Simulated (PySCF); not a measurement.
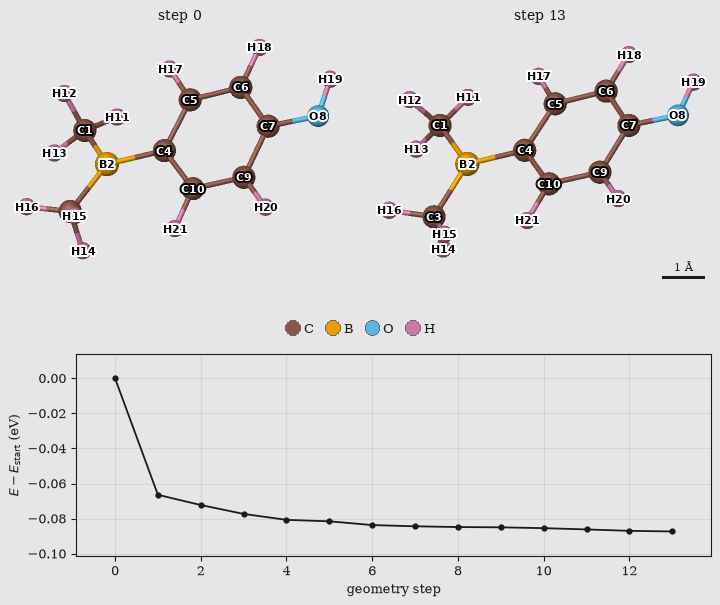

First and last geometry of a relaxation of C8H11BO, with the history of the run. Style: ball-and-stick. Shown at a tilt.

The start comes from GFN2-xTB.

Theory: PBE0-D3(BJ)/def2-SVP geometry optimisation, gas phase in PySCF. 

### Read the history and describe the run.

It converged. H11 moves most after the best rigid fit: 0.61 Å. By element the largest moves are H 0.61 Å, C 0.28 Å, O 0.04 Å, B 0.01 Å. Among the contacts that change: C1–H12 1.091 → 1.107 Å, C7–O8 1.360 → 1.344 Å, C10–H21 1.080 → 1.093 Å, C1–H11 1.088 → 1.099 Å. Bond angles that change, for instance: B2–C3–H15 113.6° → 116.2°, B2–C3–H14 108.8° → 106.6°, C1–B2–C3 119.2° → 117.0°. Among other motions, torsion angles change about B2–C4 by about 20°. Over 13 geometry steps the energy falls by 0.087 eV. The run took of the order of 11 core-minutes on a shared host.
